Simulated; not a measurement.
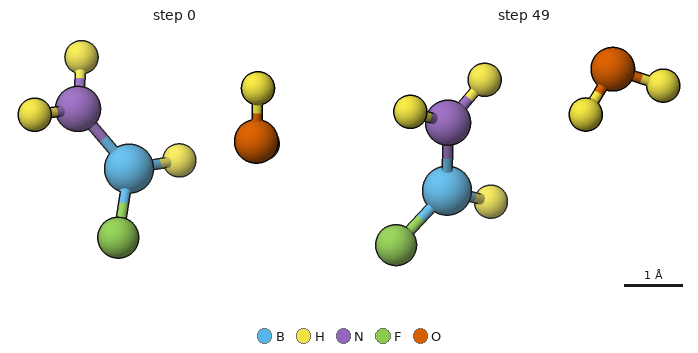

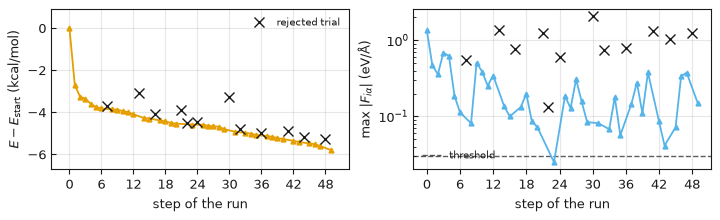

First and last geometry of a relaxation of BNH$_{5}$OF, with the history of the run. Style: ball-and-stick. Shown from a free direction.

The run was meant to prepare an end point of a later path (reaction) calculation, from a guessed geometry; whether the relaxed structure still is that end point isn't judged here.

All numbers below come from RHF/6-31G*.

Input file:
```yaml
crystal:
  periodic: [false, false, false]
  atoms:
    - { symbol: B, position_ang: [0.037153, -0.1644, -0.206755] }
    - { symbol: H, position_ang: [-0.092263, -0.552201, 0.91125] }
    - { symbol: "N", position_ang: [1.284956, -0.176777, -0.830492] }
    - { symbol: H, position_ang: [2.114788, -0.485725, -0.379645] }
    - { symbol: H, position_ang: [1.414408, 0.122579, -1.771583] }
    - { symbol: F, position_ang: [-1.044924, 0.180528, -0.892105] }
    - { symbol: O, position_ang: [-0.032166, 1.927997, 1.365701] }
    - { symbol: H, position_ang: [0.858786, 2.197729, 1.547335] }
    - { symbol: H, position_ang: [-0.146338, 1.080869, 1.824294] }
basis:
  gaussian: { orbitals: "6-31G*" }
hamiltonian:
  xc: hf
relax:
  f_tol: 0.03
  max_steps: 50
```

Command:
```bash
dft run input.yaml --threads 1 --pin off --max-ram 2048MiB --backend cpu --events-out ev --progress --plain --runs-dir out
```

Read the history and describe the run.

Answer. The relaxation stopped without meeting its thresholds, so the last structure isn't shown to be converged. It used up its limit of 50 steps. Over 37 accepted moves (49 points after the start) the energy falls by 5.79 kcal/mol. Largest force component: 1.3 eV/Å at the start, 0.15 eV/Å at the end. The line search rejected the trial steps at points 7, 13, 16, 21, 22, 24, 30, 32 and more of the run, counted from 0. The forces were under the threshold at step 23 (counted from 0), but the run went on from there. The largest move after the best rigid fit is that of H9, 1.50 Å. Largest moves by element: H 1.50 Å, F 1.36 Å, O 1.26 Å, B 0.73 Å, N 0.46 Å. Some distances before and after: O7–H9 0.970 → 0.949 Å, N3–H4 0.994 → 0.998 Å, B1–F6 1.326 → 1.331 Å.

Limits of the set-up: Hartree-Fock leaves out electron correlation.

Timing: the run behind this (9 atoms in its input) lasted 75 s of wall time on one thread of Intel Xeon Platinum 8259CL (Skylake/Cascade Lake), with a peak memory of 0.16 GiB. The host was shared, and the program was a development build.
